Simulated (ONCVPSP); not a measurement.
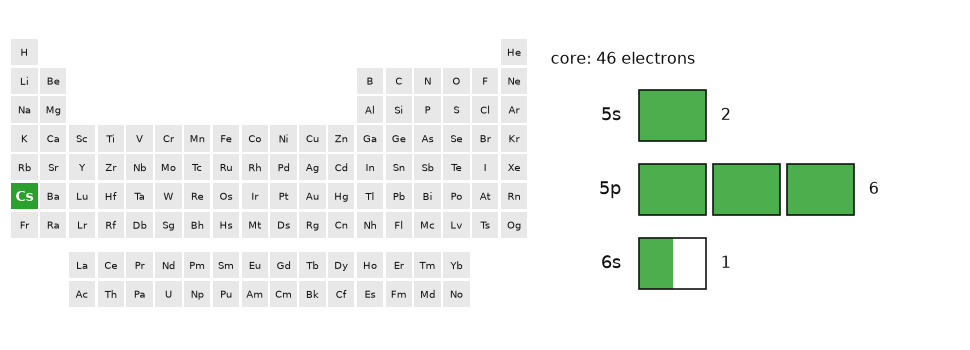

Left, the place of caesium in the periodic table; right, the valence shells of the reference configuration: a box for each of the 2l + 1 orbitals, shaded by the share of the shell that is filled, with the electron count at the right. The shells are those of the unaltered input.

**Pseudopotential generation, with input and output: Cs**

- system: caesium (Cs, Z = 55), core [Kr] 4d10, reference valence 5s2 5p6 6s1, valence charge 9. (This line and the method describe the unaltered input from which the odd one was made.)
- method: ONCV potential, PBE, scalar-relativistic, made with ONCVPSP 4.0.1

## The input
```
# ATOM AND REFERENCE CONFIGURATION
# atsym  z   nc   nv     iexc    psfile
  Cs 55.00    9    3        4      upf
#
#   n    l    f
    1    0    2.00
    2    0    2.00
    2    1    6.00
    3    0    2.00
    3    1    6.00
    3    2   10.00
    4    0    2.00
    4    1    6.00
    4    2   10.00
    5    0    2.00
    5    1    6.00
    6    0    1.00
#
# PSEUDOPOTENTIAL AND OPTIMIZATION
# lmax
    2
#
#   l,   rc,      ep,       ncon, nbas, qcut
    0    2.85    0.00    4    8    4.20
    1    2.55    0.00    4    7    6.00
    2    2.85    0.34    3    7    3.20
#
# LOCAL POTENTIAL
# lloc, lpopt,  rc(5),   dvloc0
    4    1    2.45    4.00
#
# VANDERBILT-KLEINMAN-BYLANDER PROJECTORs
# l, nproj, debl
    0    2    2.20
    1    1    3.00
    2    2    4.00
#
# MODEL CORE CHARGE
# icmod, fcfact, rcfact
    3    5.75    1.50
#
# LOG DERIVATIVE ANALYSIS
# epsh1, epsh2, depsh
   -2.00    5.00    0.02
#
# OUTPUT GRID
# rlmax, drl
    6.00    0.00
#
# TEST CONFIGURATIONS
# ncnf
    4
# nvcnf
#   n    l    f
    3
    5    0    2.00
    5    1    6.00
    6    0    0.00
#
    3
    5    0    2.00
    5    1    6.00
    6    0    0.50
#
    4
    5    0    2.00
    5    1    6.00
    6    0    0.00
    6    1    1.00
#
    3
    5    0    1.00
    5    1    6.00
    6    0    1.00
#
```

Hardware: 1 CPU thread, shared host.

Launched with:
```bash
oncvpsp.x < Cs.dat > Cs.out
```

## The program's output (extracts)
```
ONCVPSP  (Optimized Norm-Conservinng Vanderbilt PSeudopotential)
scalar-relativistic version 4.0.1

ONCVPSP  (Optimized Norm-Conservinng Vanderbilt PSeudopotential)
scalar-relativistic version 4.0.1 03/01/2019

While it is not required under the terms of the GNU GPL, it is
suggested that you cite D. R. Hamann, Phys. Rev. B 88, 085117 (2013)
in any publication utilizing these pseudopotentials.

test_data: must have drl > 0.0
ERROR: test_data found   1 ERROR; stopping
```

## Outcome

- outcome: refused by the program

## Diagnosis

This input holds a deliberate fault: drl set to zero. The generator stopped with the message “test_data: must have drl > 0.0”.

The ONCVPSP run behind this lasted 0.01 s of wall time on one thread (processor not recorded).
